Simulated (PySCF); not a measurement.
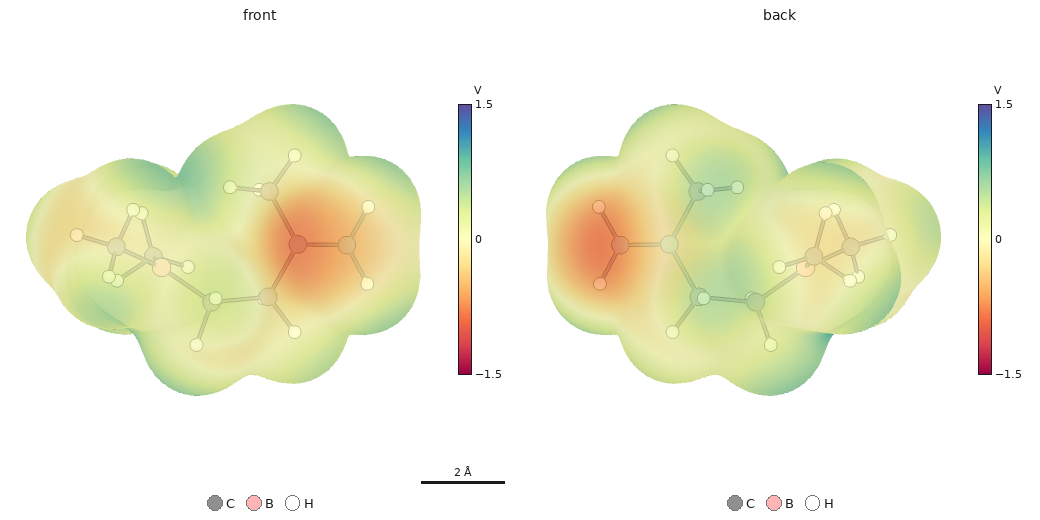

The picture shows: C7H15B (SMILES C=C(C)CCB(C)C). The molecular electrostatic potential painted on the density surface at 0.002 e/bohr³, seen from the front and from behind; the colour scale runs from red (negative) to blue (positive).

Geometry: PBE0-D3(BJ)/def2-SVP.

Computed with PBE0/pcSseg-1, SCF density, gas phase, non-relativistic in PySCF.

The calculation's input:

```
{"job": {"kind": "nmr", "xc": "PBE0", "basis": "pcSseg-1"}, "charge": 0, "multiplicity": 1}
C      2.983620    -0.895507     0.460609
C      1.857738    -0.298399     0.052405
C      1.466875     1.065946     0.537523
C      0.915256    -0.967156    -0.914008
C     -0.492847    -1.169313    -0.342716
B     -1.475133     0.061328    -0.234047
C     -2.498687     0.106469     0.963456
C     -1.533513     1.186700    -1.333998
H      3.669415    -0.407060     1.158917
H      3.258505    -1.893265     0.106581
H      0.523057     1.032346     1.109355
H      2.233962     1.501653     1.192471
H      1.297377     1.753996    -0.306828
H      0.853336    -0.350822    -1.829631
H      1.348970    -1.931709    -1.220559
H     -1.056679    -1.834406    -1.033230
H     -0.437402    -1.733925     0.604072
H     -2.869072    -0.894682     1.239015
H     -3.352630     0.785723     0.822294
H     -1.940765     0.463424     1.850403
H     -1.583686     2.186380    -0.869594
H     -0.728296     1.183794    -2.082352
H     -2.495067     1.074386    -1.869041
```

Command:

```sh
OMP_NUM_THREADS=1 python probes_run.py task.json out
```

Where is the surface potential most negative and most positive?

The most negative region (about −0.8 V) lies over the π face of C1 and C2, the most positive (about +1.0 V) over B6.

Timing: the PBE0/pcSseg-1 NMR shielding run behind this (23 atoms in its input) needed 2.5 min of wall time on one thread of Intel Xeon at 2.5 GHz, with a peak memory of 0.99 GiB. The host was shared with other jobs, which can slow a run.
